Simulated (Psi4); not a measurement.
# GaSiH4OF (SMILES [F][GaH][O][SiH3]): M06-L/6-31G(d) (spherical functions)

What is the energy change on altering one bond length of GaSiH4OF at M06-L/6-31G* (spherical functions)? 

The calculation is run with Psi4 1.11.

5 further runs of the same task are left out: 4 that didn't finish, 1 set aside as unsound or not needed.

## (1) Starting point

GaSiH4OF: 8 atoms, total charge 0, spin state singlet. SMILES: `[F][GaH][O][SiH3]`. Geometry: relaxed at PBE0-D4/def2-TZVP. This is one conformer, not always the lowest.

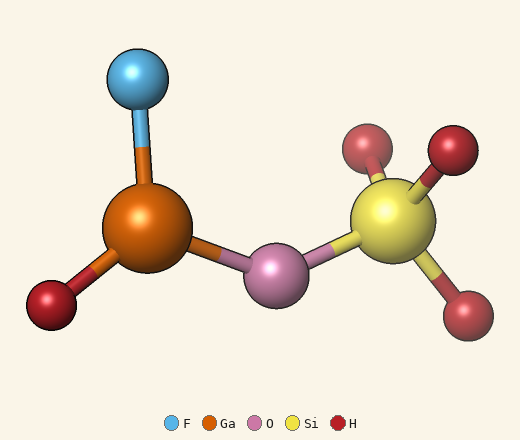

Viewed from a chosen angle; fluorine blue, gallium orange, oxygen pink, silicon yellow, hydrogen red.

## (2) The energy at M06-L/6-31G(d) (spherical functions)

Contents of fgah4osi.dat:

```
memory 2200 MB

molecule molecule1 {
  F      0.857100     1.472000     1.846200
  Ga     1.323900     1.220200     0.177500
  O      0.322200     0.024800    -0.644000
  Si    -0.952800    -0.945800    -0.299100
  H      2.493100     1.984200    -0.463100
  H     -1.287500    -1.717200    -1.523200
  H     -0.618600    -1.894300     0.796900
  H     -2.137300    -0.143800     0.108800
  symmetry c1
}

set {
  basis                6-31G*
  puream               true
  e_convergence        1e-09
  d_convergence        1e-08
  scf_type             pk
  dft_radial_points    99
  dft_spherical_points 590
}

e, wfn = energy("m06-l", return_wfn=True)
```

On the command line:

```
$ psi4 -i fgah4osi.dat -o fgah4osi.out -n 1
```

fgah4osi.out:

```text
[...]
  Running in c1 symmetry.
[...]
  Nuclear repulsion =  350.543607574192208
[...]
  Multiplicity = 1
[...]
  Nalpha       = 33
  Nbeta        = 33
[...]
    Number of basis functions: 86
[...]
   @RKS iter   1: -2389.57511683096936   -1.67006e+00   3.54172e-02 DIIS/ADIIS
[...]
   @RKS iter  14: -2391.53410230653299    4.54747e-13   1.72856e-09 DIIS
[...]
    Orbital Energies [Eh]
    ---------------------
    Doubly Occupied:
       1A   -371.947935     2A    -65.838448     3A    -45.874234
       4A    -40.534504     5A    -40.529133     6A    -40.528939
       7A    -24.466751     8A    -18.978201     9A     -5.557551
      10A     -5.256783    11A     -3.798935    12A     -3.788092
      13A     -3.786623    14A     -3.567710    15A     -3.564846
      16A     -3.564815    17A     -1.109300    18A     -0.962249
      19A     -0.795712    20A     -0.794650    21A     -0.793305
      22A     -0.788814    23A     -0.780680    24A     -0.512768
      25A     -0.442414    26A     -0.381267    27A     -0.367067
      28A     -0.352682    29A     -0.336930    30A     -0.334845
      31A     -0.318995    32A     -0.279860    33A     -0.279041
[...]
  @RKS Final Energy: -2391.53410230653299
   => Energetics <=
    Nuclear Repulsion Energy =            350.5436075741922082
    One-Electron Energy =               -4029.4458943698705298
    Two-Electron Energy =                1403.9826026531031857
    DFT Exchange-Correlation Energy =    -116.6144181639578505
    Empirical Dispersion Energy =           0.0000000000000000
    VV10 Nonlocal Energy =                  0.0000000000000000
    Total Energy =                      -2391.5341023065329864
[...]
 Multipole Moments:
 ------------------------------------------------------------------------------------
     Multipole            Electronic (a.u.)      Nuclear  (a.u.)        Total (a.u.)
 ------------------------------------------------------------------------------------
 L = 1.  Multiply by 2.5417464519 to convert [e a0] to [Debye]
 Dipole X            :          9.0484654           -8.6385001            0.4099653
 Dipole Y            :          8.9369826           -8.7550531            0.1819294
 Dipole Z            :          2.7294430           -3.1736654           -0.4442224
 Magnitude           :                                                    0.6312712
[...]
```

It took 75 s on 1 thread of AMD EPYC 7R43 (Zen 3), shared host; peak memory 1.3 GiB.

## (3) The distorted shape: energy and forces at M06-L/6-31G(d) (spherical functions)

Contents of fgah4osi.dat:

```
memory 2.2 GB

molecule m {
  F
  Ga 1 R2
  O 2 R3 1 A3
  Si 3 R4 2 A4 1 D4
  H 2 R5 1 A5 3 D5
  H 4 R6 3 A6 2 D6
  H 4 R7 6 A7 3 D7
  H 4 R8 6 A8 7 D8

  R2 = 1.750961
  R3 = 1.762738
  A3 = 112.96489
  R4 = 1.885
  A4 = 138.20539
  D4 = 0.10221
  R5 = 1.536585
  A5 = 121.91538
  D5 = -179.97906
  R6 = 1.485094
  A6 = 108.02616
  D6 = 179.87469
  R7 = 1.487467
  A7 = 109.07157
  D7 = -120.71077
  R8 = 1.48749
  A8 = 109.06368
  D8 = -118.58404
  units angstrom
  symmetry c1
  no_reorient
  no_com
}

set {
  reference rks
  puream true
  e_convergence 1e-09
  d_convergence 1e-08
  scf_type pk
  dft_radial_points 99
  dft_spherical_points 590
}

e, wfn = gradient("m06-l/6-31G*", return_wfn=True)
oeprop(wfn, "QUADRUPOLE", "DIPOLE", "MAYER_INDICES", title="M06-L")
print_variables()
```

On the command line:

```
$ psi4 -i fgah4osi.dat -o fgah4osi.out -n 1
```

fgah4osi.out:

```text
[...]
  Running in c1 symmetry.
[...]
  Nuclear repulsion =  338.897811889098762
[...]
  Multiplicity = 1
[...]
  Nalpha       = 33
  Nbeta        = 33
[...]
    Number of basis functions: 86
[...]
   @RKS iter   1: -2389.55072395128673   -1.82636e+00   3.53738e-02 DIIS/ADIIS
[...]
   @RKS iter  14: -2391.51335216044436   -9.09495e-12   2.69473e-09 DIIS
[...]
    Orbital Energies [Eh]
    ---------------------
    Doubly Occupied:
       1A   -371.931923     2A    -65.867376     3A    -45.858347
       4A    -40.518544     5A    -40.513299     6A    -40.513049
       7A    -24.453953     8A    -18.971723     9A     -5.541533
      10A     -5.281418    11A     -3.782753    12A     -3.772280
      13A     -3.770556    14A     -3.592870    15A     -3.589482
      16A     -3.589454    17A     -1.097180    18A     -0.917590
      19A     -0.779301    20A     -0.778689    21A     -0.777132
      22A     -0.772293    23A     -0.761668    24A     -0.514080
      25A     -0.432890    26A     -0.362837    27A     -0.352241
      28A     -0.343725    29A     -0.335690    30A     -0.326366
      31A     -0.306749    32A     -0.267958    33A     -0.267202
[...]
  @RKS Final Energy: -2391.51335216044436
   => Energetics <=
    Nuclear Repulsion Energy =            338.8978118890987616
    One-Electron Energy =               -4006.7100684390288734
    Two-Electron Energy =                1392.8226019390247075
    DFT Exchange-Correlation Energy =    -116.5236975495383973
    Empirical Dispersion Energy =           0.0000000000000000
    VV10 Nonlocal Energy =                  0.0000000000000000
    Total Energy =                      -2391.5133521604443558
[...]
  -Total Gradient:
     Atom            X                  Y                   Z
    ------   -----------------  -----------------  -----------------
       1       -0.000006529700    -0.001293805056     0.008229134921
       2        0.000005796622     0.002425140248     0.001754918248
       3       -0.000087643702     0.076869234911     0.012110325529
       4        0.000061420408    -0.062094156999    -0.015107013924
       5       -0.000000854444    -0.003174998783    -0.002438258202
       6        0.000013923551    -0.006217493346     0.001661999602
       7       -0.002892909346    -0.003326816726    -0.003167287238
       8        0.002906260809    -0.003319492369    -0.003166870093
[...]
 Multipole Moments:
 ------------------------------------------------------------------------------------
     Multipole            Electronic (a.u.)      Nuclear  (a.u.)        Total (a.u.)
 ------------------------------------------------------------------------------------
 L = 1.  Multiply by 2.5417464519 to convert [e a0] to [Debye]
 Dipole X            :         -0.0088923            0.0097141            0.0008218
 Dipole Y            :         13.2265641          -13.4034626           -0.1768985
 Dipole Z            :         -1.2607081            1.6885002            0.4277922
 Magnitude           :                                                    0.4629254
 L = 2.  Multiply by 1.3450342976 to convert [e a0^2] to [Debye ang]
 Quadrupole XX       :        -39.2585563           10.4352195          -28.8233368
 Quadrupole XY       :          0.3404895           -0.3427953           -0.0023059
[...]
```

Run time: 87 s. Hardware: 1 thread of AMD EPYC 7R43 (Zen 3), shared host; peak memory 1.3 GiB.

## (4) Results

At M06-L/6-31G* (spherical functions):

| quantity | value |
| --- | --- |
| first shape: total energy | -2391.53410 Eh |
| first shape: dipole moment | 1.60 D |
| first shape: HOMO energy | -7.59 eV |
| first shape: LUMO energy | -1.59 eV |
| first shape: HOMO–LUMO gap | 6.00 eV |
| distorted shape: total energy | -2391.51335 Eh |
| distorted shape: dipole moment | 1.18 D |
| distorted shape: HOMO energy | -7.27 eV |
| distorted shape: LUMO energy | -1.24 eV |
| distorted shape: HOMO–LUMO gap | 6.03 eV |
| distorted shape: largest force on an atom | 4.002 eV/Å |
| energy change with the O3–Si4 bond stretched from 1.639 to 1.885 Å | 0.565 eV |

With the O3–Si4 bond stretched from 1.639 to 1.885 Å the energy rises by 0.56 eV (54.5 kJ/mol). The first shape isn't relaxed at this level, so the change isn't measured from a minimum.
